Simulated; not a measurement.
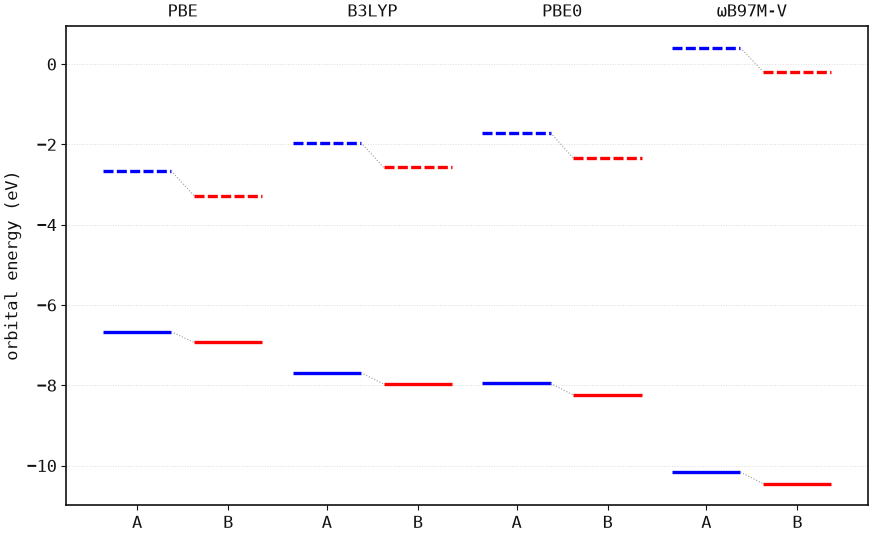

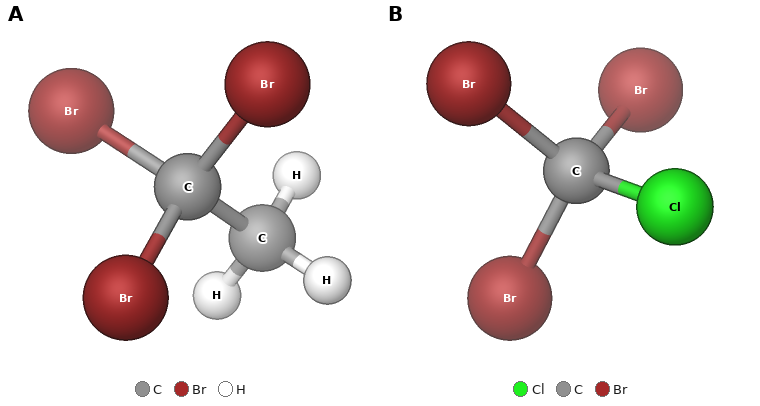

One change: A, C₂H₃Br₃ (SMILES CC(Br)(Br)Br), becomes B, CBr₃Cl (SMILES ClC(Br)(Br)Br). CH₃ on C is replaced by Cl. HOMO (solid) and LUMO (dashed) computed in def2-TZVPP at PBE0-D4/def2-TZVP geometries, both minima by their frequencies, gas phase. Empty levels above zero depend strongly on the basis.

What does the change do to HOMO and LUMO?

PBE: the HOMO falls by 0.27 eV, the LUMO falls by 0.62 eV, and the separation goes from 4.01 to 3.66 eV. B3LYP: the HOMO falls by 0.28 eV, the LUMO falls by 0.62 eV, and the separation goes from 5.73 to 5.39 eV. PBE0: the HOMO falls by 0.29 eV, the LUMO falls by 0.63 eV, and the separation goes from 6.24 to 5.90 eV. ωB97M-V: the HOMO falls by 0.29 eV, the LUMO falls by 0.60 eV, and the separation goes from 10.57 to 10.26 eV.

Do the functionals agree on the effect?

They agree on the direction for both levels; the HOMO shift lies between −0.29 and −0.27 eV and the LUMO shift between −0.63 and −0.60 eV, while the separations themselves differ by up to 6.6 eV between functionals.
